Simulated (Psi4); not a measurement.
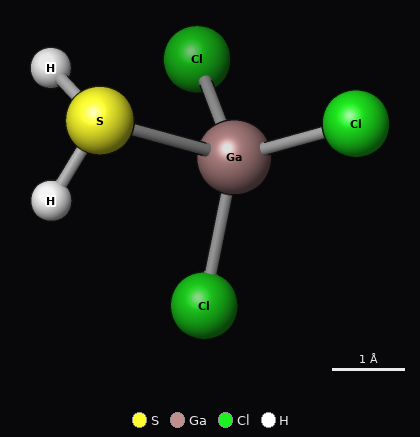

**Figure 1.** The starting structure (ball-and-stick view, seen at a tilt). Sticks mark near contacts. Bond lengths as drawn: Cl–Ga 2.14 to 2.15 Å, Ga–S 2.54 Å and H–S 1.35 Å.

**GaH2SCl3: geometry relaxation (part 1 of 2)**

GaH2SCl3, SMILES [SH2+][Ga-]([Cl])([Cl])[Cl], computed with PBE0/def2-TZVP, RKS, dispersion D4 (Psi4 1.11).

The geometry comes from this level: own PBE0/def2-TZVP.

Input file (input.in):
```
memory 3300 MB

molecule {
  S     -0.579120     0.901550     1.126730
  Ga     0.350420    -0.859710    -0.445430
  Cl     1.385410    -2.124260     0.935460
  Cl    -1.497570    -1.589070    -1.267660
  Cl     1.537650     0.408580    -1.712660
  H     -1.796420     0.896710     0.554000
  H     -0.148780     1.929910     0.373540
  symmetry c1
}

set {
  reference               rks
  scf_type                df
  geom_maxiter            50
  max_force_g_convergence 0.0002
}

optimize("pbe0-d4/def2-TZVP")
print_variables()
```

Launch command:
```bash
psi4 input.in input.out -n 2
```

The program's output:
```
Psi4 1.11 release

gradient() will perform analytic gradient computation.

   => Loading Basis Set <=

    Name: DEF2-TZVP
    Role: ORBITAL
    Keyword: BASIS

   => PBE0-D4(BJ,EEQ)ATM: Empirical Dispersion <=

        a1 =       0.400856
        a2 =       5.029288
       alp =      16.000000
        s6 =       1.000000
        s8 =       1.200655
        s9 =       1.000000
        ga =       3.000000
        gc =       2.000000
        wf =       6.000000

         ---------------------------------------------------------
                                   SCF
                              RKS Reference
                        2 Threads,   3147 MiB Core
         ---------------------------------------------------------

  ==> Geometry <==

    Molecular point group: c1
    Full point group: C1

    Geometry (in Angstrom), charge = 0, multiplicity = 1:

       Center              X                  Y                   Z               Mass
    ------------   -----------------  -----------------  -----------------  -----------------
         S           -0.836672690213     1.590349263480     1.440700179655    31.972071174400
         GA           0.092867309787    -0.170910736520    -0.131459820345    68.925573500000
         CL           1.127857309787    -1.435460736520     1.249430179655    34.968852682000
         CL          -1.755122690213    -0.900270736520    -0.953689820345    34.968852682000
         CL           1.280097309787     1.097379263480    -1.398689820345    34.968852682000
         H           -2.053972690213     1.585509263480     0.867970179655     1.007825032230
         H           -0.406332690213     2.618709263480     0.687510179655     1.007825032230

  Running in c1 symmetry.

  Rotational constants: A =      0.03707  B =      0.03672  C =      0.03536 [cm^-1]
  Rotational constants: A =   1111.18784  B =   1100.83527  C =   1060.05896 [MHz]
  Nuclear repulsion =  777.029180975042664

  Charge       = 0
  Multiplicity = 1
  Electrons    = 100
  Nalpha       = 50
  Nbeta        = 50

  ==> Algorithm <==

  SCF Algorithm Type is DF.
  DIIS enabled.
  MOM disabled.
  Fractional occupation disabled.
  Guess Type is SAD.
  Energy threshold   = 1.00e-08
  Density threshold  = 1.00e-08
  Integral threshold = 1.00e-12

  ==> Primary Basis <==

  Basis Set: DEF2-TZVP
    Blend: DEF2-TZVP
    Number of shells: 76
    Number of basis functions: 208
    Number of Cartesian functions: 235
    Spherical Harmonics?: true
    Max angular momentum: 3

  ==> DFT Potential <==

   => LibXC <=

    Version 7.1.2

   => Composite Functional: PBE0-D4BJEEQATM <=

    PBE0-d4bjeeqatm Hyb-GGA Exchange-Correlation Functional

    Deriv               =              1
    GGA                 =           TRUE
    Meta                =          FALSE

    Exchange Hybrid     =           TRUE
    MP2 Hybrid          =          FALSE

   => Exchange Functionals <=

    0.7500   Perdew, Burke & Ernzerhof

   => Exact (HF) Exchange <=

    0.2500               HF

   => Correlation Functionals <=

    1.0000   Perdew, Burke & Ernzerhof

   => LibXC Density Thresholds  <==

    XC_HYB_GGA_XC_PBEH:  1.00E-15

   => Molecular Quadrature <=

    Radial Scheme          =       TREUTLER
    Pruning Scheme         =           NONE
    Nuclear Scheme         =       TREUTLER

    Blocking Scheme        =         OCTREE
    BS radius alpha        =              1
    Pruning alpha          =              1
    Radial Points          =             75
    Spherical Points       =            302
    Total Points           =         149364
    Total Blocks           =           1215
    Max Points             =            256
    Max Functions          =            183
    Weights Tolerance      =       1.00E-15

   => Loading Basis Set <=

    Name: (DEF2-TZVP AUX)
    Role: JKFIT
    Keyword: DF_BASIS_SCF

  ==> Integral Setup <==

  DFHelper Memory: AOs need 0.258 GiB; user supplied 1.749 GiB.
  SCF_SUBTYPE=INCORE selected. In-core MEM_DF algorithm will be used.
  Using in-core AOs.

  ==> MemDFJK: Density-Fitted J/K Matrices <==

    J tasked:                   Yes
    K tasked:                   Yes
    wK tasked:                   No
    Memory [MiB]:              1790
    Algorithm:                 Core
    Schwarz Cutoff:           1E-12
    Mask sparsity (%):       7.9327
    Fitting Condition:        1E-10

   => Auxiliary Basis Set <=

  Basis Set: (DEF2-TZVP AUX)
    Blend: DEF2-UNIVERSAL-JKFIT
    Number of shells: 224
    Number of basis functions: 814
    Number of Cartesian functions: 1031
    Spherical Harmonics?: true
    Max angular momentum: 5

  Cached 100.0% of DFT collocation blocks in 0.556 [GiB].

  Minimum eigenvalue in the overlap matrix is 5.9906693378E-03.
  Reciprocal condition number of the overlap matrix is 1.1749164132E-03.
    Using symmetric orthogonalization.

  ==> Pre-Iterations <==

  SCF Guess: Superposition of Atomic Densities via on-the-fly atomic UHF (no occupation information).

   -------------------------
    Irrep   Nso     Nmo
   -------------------------
     A        208     208
   -------------------------
    Total     208     208
   -------------------------

  ==> Iterations <==

                           Total Energy        Delta E     RMS |[F,P]|

   @DF-RKS iter SAD: -3700.95623508874678   -3.70096e+03   0.00000e+00
   @DF-RKS iter   1: -3702.01706514378156   -1.06083e+00   1.64126e-02 DIIS/ADIIS
   @DF-RKS iter   2: -3641.33357526806776    6.06835e+01   4.82577e-02 DIIS/ADIIS
   @DF-RKS iter   3: -3704.05111400905616   -6.27175e+01   2.75146e-03 DIIS/ADIIS
   @DF-RKS iter   4: -3704.13816148135402   -8.70475e-02   2.17936e-03 DIIS/ADIIS
   @DF-RKS iter   5: -3704.25051457433710   -1.12353e-01   5.64831e-04 DIIS/ADIIS
   @DF-RKS iter   6: -3704.25370098198937   -3.18641e-03   1.19549e-04 DIIS/ADIIS
   @DF-RKS iter   7: -3704.25395601554283   -2.55034e-04   5.07890e-05 DIIS
   @DF-RKS iter   8: -3704.25400934484105   -5.33293e-05   9.67010e-06 DIIS
   @DF-RKS iter   9: -3704.25401079442645   -1.44959e-06   2.21389e-06 DIIS
   @DF-RKS iter  10: -3704.25401085983049   -6.54040e-08   5.63710e-07 DIIS
   @DF-RKS iter  11: -3704.25401086635475   -6.52426e-09   8.73437e-08 DIIS
   @DF-RKS iter  12: -3704.25401086647707   -1.22327e-10   2.35953e-08 DIIS
   @DF-RKS iter  13: -3704.25401086648617   -9.09495e-12   5.54377e-09 DIIS
  Energy and wave function converged.

  ==> Post-Iterations <==

   Electrons on quadrature grid:
      Ntotal   =   99.9999611948 ; deviation = -3.881e-05

    Orbital Energies [Eh]
    ---------------------

    Doubly Occupied:

       1A   -372.953013     2A   -101.691675     3A   -101.691640
       4A   -101.689080     5A    -89.113035     6A    -46.095014
       7A    -40.809284     8A    -40.806972     9A    -40.806864
      10A     -9.518415    11A     -9.518374    12A     -9.515812
      13A     -8.093718    14A     -7.250055    15A     -7.250009
      16A     -7.247555    17A     -7.245505    18A     -7.245464
      19A     -7.245152    20A     -7.245118    21A     -7.242808
      22A     -7.242535    23A     -6.029289    24A     -6.026641
      25A     -6.022901    26A     -5.611936    27A     -3.882075
      28A     -3.877287    29A     -3.877069    30A     -0.916307
      31A     -0.915564    32A     -0.915499    33A     -0.905946
      34A     -0.905846    35A     -0.852606    36A     -0.827699
      37A     -0.813982    38A     -0.812294    39A     -0.531242
      40A     -0.496087    41A     -0.454197    42A     -0.394775
      43A     -0.391988    44A     -0.387817    45A     -0.338644
      46A     -0.338377    47A     -0.333344    48A     -0.332026
      49A     -0.331921    50A     -0.323615

    Virtual:

      51A     -0.043401    52A     -0.040308    53A     -0.018535
      54A      0.013258    55A      0.059949    56A      0.063206
      57A      0.138555    58A      0.147752    59A      0.154986
      60A      0.161260    61A      0.167817    62A      0.171355
      63A      0.186319    64A      0.207341    65A      0.217485
      66A      0.251838    67A      0.260088    68A      0.269395
      69A      0.293253    70A      0.308280    71A      0.320360
      72A      0.329042    73A      0.358880    74A      0.360176
      75A      0.363994    76A      0.370705    77A      0.374281
      78A      0.395471    79A      0.406686    80A      0.421843
      81A      0.435938    82A      0.436144    83A      0.440930
      84A      0.464762    85A      0.470944    86A      0.508084
      87A      0.527088    88A      0.527507    89A      0.559057
      90A      0.575918    91A      0.609489    92A      0.613397
      93A      0.633205    94A      0.635539    95A      0.640476
      96A      0.645327    97A      0.647415    98A      0.772329
      99A      0.775606   100A      0.794100   101A      0.832832
     102A      0.837739   103A      0.928555   104A      0.957735
     105A      0.962818   106A      1.050318   107A      1.055024
     108A      1.071126   109A      1.108493   110A      1.109212
     111A      1.158009   112A      1.163421   113A      1.186730
     114A      1.211116   115A      1.229741   116A      1.247521
     117A      1.345910   118A      1.359650   119A      1.395527
     120A      1.416468   121A      1.446242   122A      1.571943
     123A      1.614842   124A      1.620374   125A      1.631905
     126A      1.704785   127A      1.706424   128A      1.763649
     129A      1.776324   130A      1.784825   131A      1.797529
     132A      1.800034   133A      1.809628   134A      1.818696
     135A      1.827936   136A      1.857580   137A      1.884100
     138A      1.895952   139A      1.898162   140A      1.945753
     141A      1.952207   142A      1.955722   143A      1.963189
     144A      1.981350   145A      1.990347   146A      1.993265
     147A      2.080959   148A      2.095022   149A      2.098256
     150A      2.099593   151A      2.099754   152A      2.102959
     153A      2.105480   154A      2.105935   155A      2.106838
     156A      2.108247   157A      2.133804   158A      2.173297
     159A      2.190206   160A      2.201475   161A      2.202215
     162A      2.207083   163A      2.224011   164A      2.239332
     165A      2.258147   166A      2.261995   167A      2.272737
     168A      2.274433   169A      2.281532   170A      2.288736
     171A      2.290876   172A      2.301235   173A      2.324392
     174A      2.328147   175A      2.340736   176A      2.577024
     177A      2.583269   178A      2.586895   179A      2.607122
     180A      2.637412   181A      2.650542   182A      2.679634
     183A      2.680662   184A      2.724056   185A      2.829573
     186A      2.861889   187A      2.873787   188A      3.001855
     189A      3.805055   190A      4.252933   191A      4.256313
     192A      5.284650   193A      8.864613   194A      8.888128
     195A      8.987326   196A     10.777404   197A     10.784298
     198A     10.788508   199A     10.790029   200A     10.812562
     201A     10.816078   202A     11.027226   203A     11.138305
     204A     11.143944   205A     18.937408   206A     24.898191
     207A     24.901408   208A     25.058868

    Final Occupation by Irrep:
              A
    DOCC [    50 ]
    NA   [    50 ]
    NB   [    50 ]

  @DF-RKS Final Energy: -3704.25401086648617

   => Energetics <=

    Nuclear Repulsion Energy =            777.0291809750426637
    One-Electron Energy =               -6693.2352011537550425
    Two-Electron Energy =                2352.0350843958281075
    DFT Exchange-Correlation Energy =    -140.0735702481224507
    Empirical Dispersion Energy =          -0.0095048354791193
    VV10 Nonlocal Energy =                  0.0000000000000000
    Total Energy =                      -3704.2540108664861691

Computation Completed

Properties will be evaluated at   0.000000,   0.000000,   0.000000 [a0]

Properties computed using the SCF density matrix

 Multipole Moments:

 ------------------------------------------------------------------------------------
     Multipole            Electronic (a.u.)      Nuclear  (a.u.)        Total (a.u.)
 ------------------------------------------------------------------------------------

 L = 1.  Multiply by 2.5417464519 to convert [e a0] to [Debye]
 Dipole X            :          2.6891445           -3.5338616           -0.8447170
 Dipole Y            :         -4.7433080            6.2353145            1.4920066
 Dipole Z            :         -2.5699805            3.3661464            0.7961659
 Magnitude           :                                                    1.8903731

 ------------------------------------------------------------------------------------

	total time  =         15 seconds =       0.25 minutes

         ------------------------------------------------------------
                                   SCF GRAD
         ------------------------------------------------------------

  ==> Geometry <==

    Molecular point group: c1
    Full point group: C1

    Geometry (in Angstrom), charge = 0, multiplicity = 1:
```

The Psi4 run behind this (7 atoms in its input) took 21 s on 2 threads of AMD EPYC 7R43 (Zen 3). The host was shared with other jobs.
